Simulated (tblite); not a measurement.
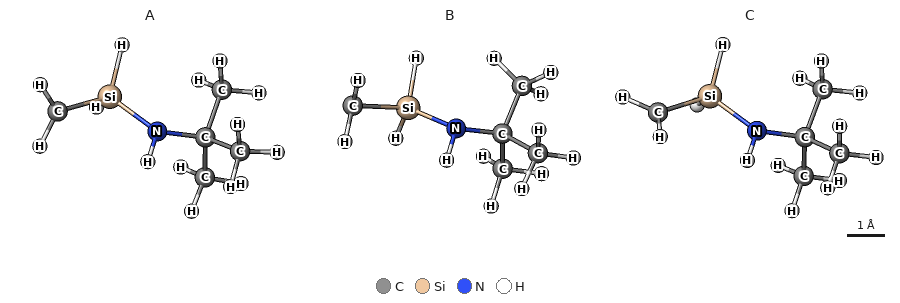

3 geometries from one relaxation of C5H14NSi (multiplicity 2), in shuffled order. Style: ball-and-stick. Shown from a free direction.

Computed with GFN2-xTB geometry optimisation, gas phase in tblite 0.8.0. 

Q: Put them in the order of the run, from the start to the converged end.

A: B, A, C. They are steps 0, 133, 236, at +0.990 eV, +0.051 eV relative to the last. The energy falls by 0.990 eV in 236 geometry steps. The largest move after the best rigid fit is that of an H atom, 1.36 Å. Largest moves by element: H 1.36 Å, Si 0.38 Å, C 0.30 Å, N 0.19 Å. Among the contacts that change: C–Si 1.885 → 1.845 Å, C–H 1.125 → 1.088 Å, H–N 1.044 → 1.009 Å, C–H 1.107 → 1.075 Å. Among the angles between lasting bonds that change: Si–C–H 111.4° → 124.2°, Si–N–C 116.2° → 127.8°, Si–C–H 111.1° → 121.1°. Groups turn about C–C by about 45°. Cost: 1.8 s on 1 thread of Arm Neoverse V1, with other jobs on the host.
